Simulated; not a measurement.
**B: density, localisation and related maps**

The calculation's input:

```
crystal:
  lattice:
    - [1.7548895071, 0.0, 0.0]
    - [0.0, 1.7548895071, 0.0]
    - [0.0, 0.0, 33.5789736913]
  atoms:
    - { symbol: B, position: [0.5, 0.5, 0.2001061767] }
    - { symbol: B, position: [0.5, 0.5, 0.3359435599] }
  periodic: [true, true, false]
basis:
  ecutwfc: 420
kpoints:
  mp_grid: { grid: [30, 30, 1] }
  band_path:
    path: [[0.0, 0.0, 0.0], [0.0, 0.5, 0.0], [0.5, 0.5, 0.0], [0.0, 0.0, 0.0]]
    npoints: 14
hamiltonian:
  xc: pbe
scf:
  occupations: { method: gaussian, width: 0.1 }
  n_extra_bands: 6
output:
  forces: true
  stress: true
  eigenvalues: true
  populations: true
  dos: { projected: true, de: 0.02, nscf_kmesh: { grid: [36, 36, 1] } }
  bader: true
  write_density: true
  write_potential: true
  elf: true
  volumetric_format: npy
```

Run with:

```sh
dft run input.yaml --threads 1 --pin off --max-ram 2560MiB --backend cpu --events-out ev --progress --plain --runs-dir out
```

A structure generated by program, which may or may not match a known phase.

Method: DFT PBE, scalar-relativistic, plane waves, PAW.

Core electrons are frozen (PAW), and the valence fields are smoothed inside the atomic spheres.

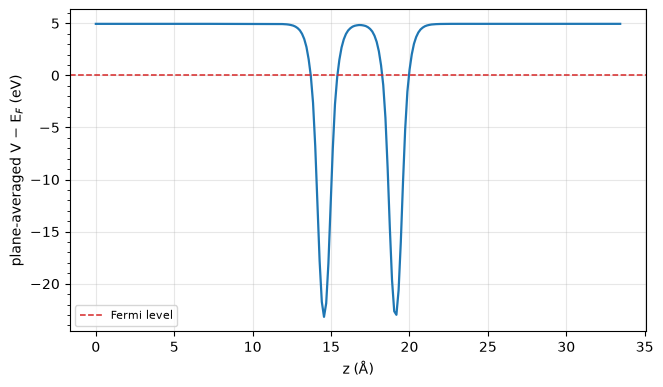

Figure 1. Plane average of the electrostatic potential energy of an electron across the slab.

### How far below the vacuum level is the Fermi level?

The potential is flat in the vacuum, 4.94 eV above the Fermi level; this is the work function, the same on both faces.

### How thick is the slab, and how wide the vacuum?

The outermost nuclei are 4.6 Å apart, in 2 atomic planes; the vacuum between periodic images is 29.0 Å wide.

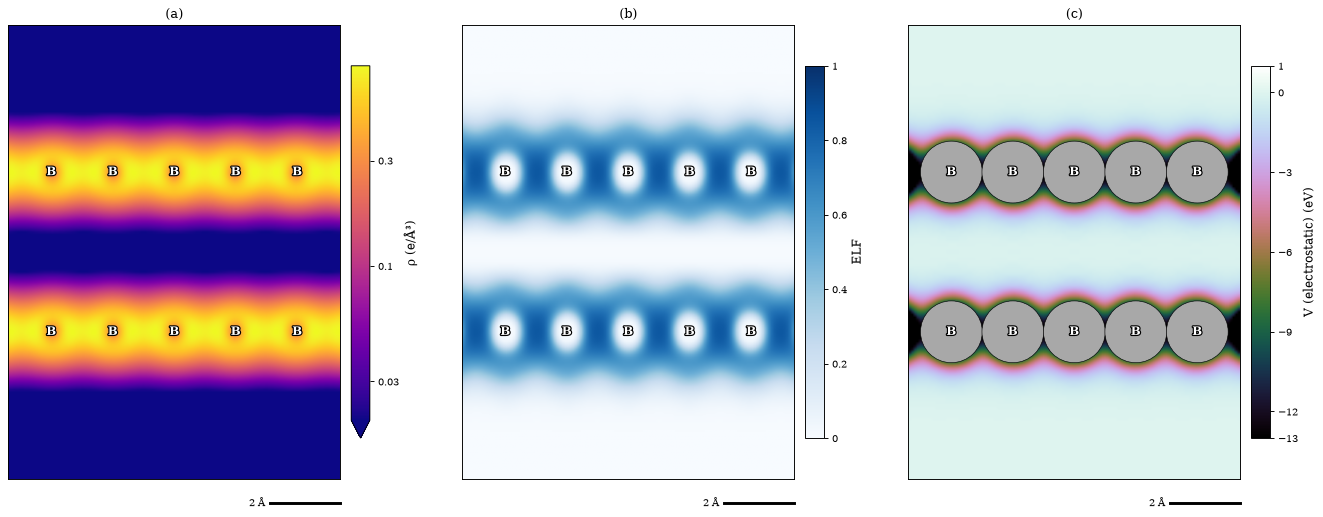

Figure 2. (a) valence electron density; (b) electron localisation function; (c) electrostatic potential (local pseudopotential plus Hartree) felt by an electron on the (010) plane of the calculation cell, a cut from vacuum to vacuum. Grey discs cover the atomic cores in the potential map.

### What does the map show?

- Atoms in the plane: B.
- B–B (1.75 Å): ρ at the midpoint is about 0.75 e/Å³; the ELF peaks at about 0.85 between the atoms.
- The density dies away to nearly zero in the vacuum.
- Outside the cores the potential energy rises away from the atoms and is highest in the vacuum; its zero is arbitrary.

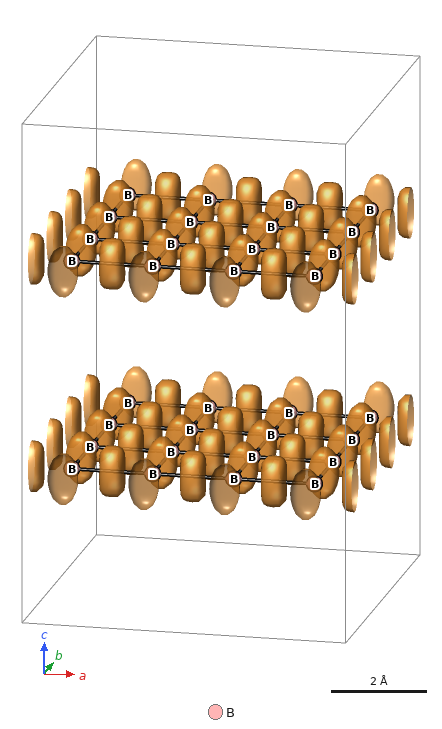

Figure 3. Isosurface of the electron localisation function at 0.75 (orange), seen slightly off an axis. Core shells and regions of very low density are left out. Sticks mark near contacts.

### What do the ELF domains correspond to?

The ELF exceeds this value in four regions between bonded B–B atoms, counted in one cell of 2 atoms. Counts are for one cell; the picture repeats the cell along the surface.

### Metal or insulator at this level of theory?

It is gapless in this calculation (a metal or semimetal).

Cost: the PBE single point behind this (2 atoms in its input) took 56 s of wall time on one thread of Arm Neoverse N1, with a peak memory of 0.41 GiB. The host was shared, and the program was a development build.
